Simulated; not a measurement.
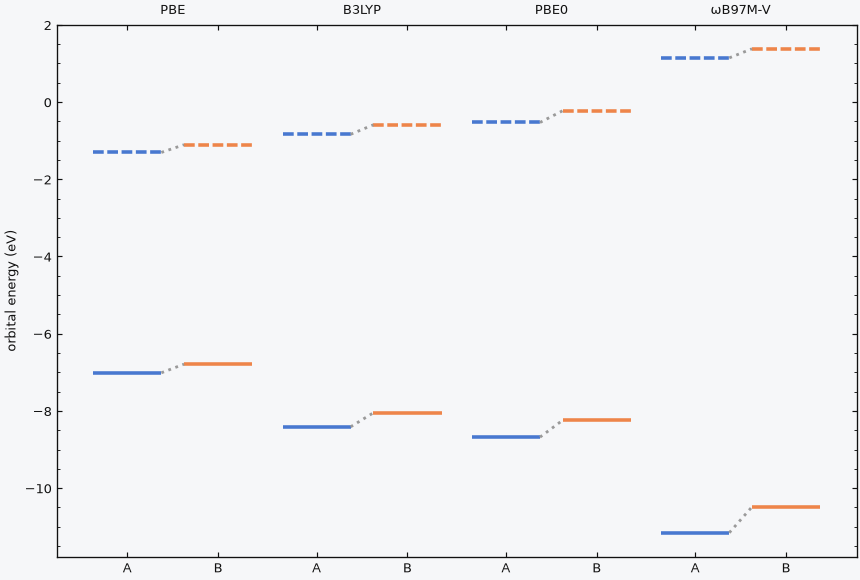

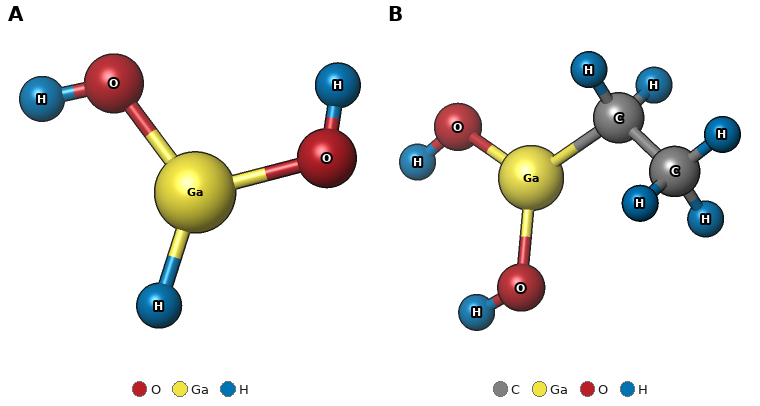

One change: A, GaH₃O₂ (SMILES [OH][GaH][OH]), becomes B, C₂H₇GaO₂ (SMILES C[CH2][Ga]([OH])[OH]). H on Ga is replaced by C₂H₅. HOMO (solid) and LUMO (dashed) computed in def2-TZVPP at PBE0-D4/def2-TZVP geometries, both minima by their frequencies, gas phase. Empty levels above zero depend strongly on the basis.

Q: What does the change do to HOMO and LUMO?

A: PBE: the HOMO rises by 0.22 eV, the LUMO rises by 0.20 eV, and the separation goes from 5.71 to 5.68 eV. B3LYP: the HOMO rises by 0.36 eV, the LUMO rises by 0.25 eV, and the separation goes from 7.58 to 7.46 eV. PBE0: the HOMO rises by 0.44 eV, the LUMO rises by 0.31 eV, and the separation goes from 8.15 to 8.02 eV. ωB97M-V: the HOMO rises by 0.67 eV, the LUMO rises by 0.24 eV, and the separation goes from 12.30 to 11.86 eV.

Q: Do the functionals agree on the effect?

A: They agree on the direction for both levels; the HOMO shift lies between 0.22 and 0.67 eV and the LUMO shift between 0.20 and 0.31 eV, while the separations themselves differ by up to 6.6 eV between functionals.

Known limits of this run: one conformer of each flexible molecule.
